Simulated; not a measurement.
## SiH2F2 (SMILES F[SiH2]F): where methods fail along a bond

SiH2F2: 5 atoms, total charge 0, spin state singlet. As SMILES, `F[SiH2]F`. The coordinates come from a PBE0-D4/def2-TZVP relaxation.

```xyz
5

F    -1.0790    0.5382    0.9807
Si   -0.0052   -0.0005   -0.0541
F     1.2476   -0.5206    0.7669
H    -0.5905   -1.1387   -0.7863
H     0.4271    1.1217   -0.9073
```

The F1–Si2 distance is scanned; the parts on either side stay rigid. Basis STO-3G, 7 core orbitals frozen in the correlated methods. FCI is exact within this basis and core. Energies in eV from each method's value at 1.586 Å; methods without a U are spin-restricted. The shape above is that at 1.586 Å.

```
distance (Å)  BLYP  BHLYP  CAM-B3LYP  CCSD(T)   FCI
       1.586  0.00   0.00       0.00     0.00  0.00
       1.982  0.95   1.45       1.30     1.11  1.09
       2.378  3.01   4.12       3.80     2.94  2.93
       3.171  5.75   7.77       7.29     4.06  4.15
       3.964  6.57   8.99       8.51     4.02  4.21
```

Departure from the FCI curve at its largest: BLYP +2.36 eV at 3.96 Å; BHLYP +4.78 eV at 3.96 Å; CAM-B3LYP +4.30 eV at 3.96 Å; CCSD(T) -0.19 eV at 3.96 Å. Functionals converge differently with the basis, so for them the departure isn't an error alone.

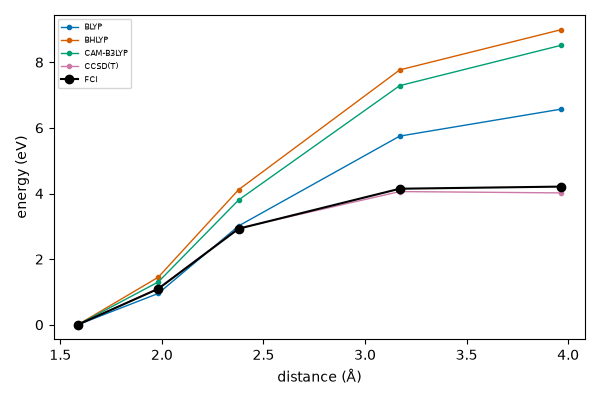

The curves of the table.

Timing: 115 timed runs behind this (inputs of 5 atoms) took 0.12 to 32 s of wall time each (median 1.2 s), on one thread of Arm Neoverse V2. Launch command of the longest: `dft run job.yaml --threads 1 --pin off --max-ram 3480MiB --events-out events.jsonl --progress --plain --runs-dir runs`. The hosts were shared, and the program was a development build.
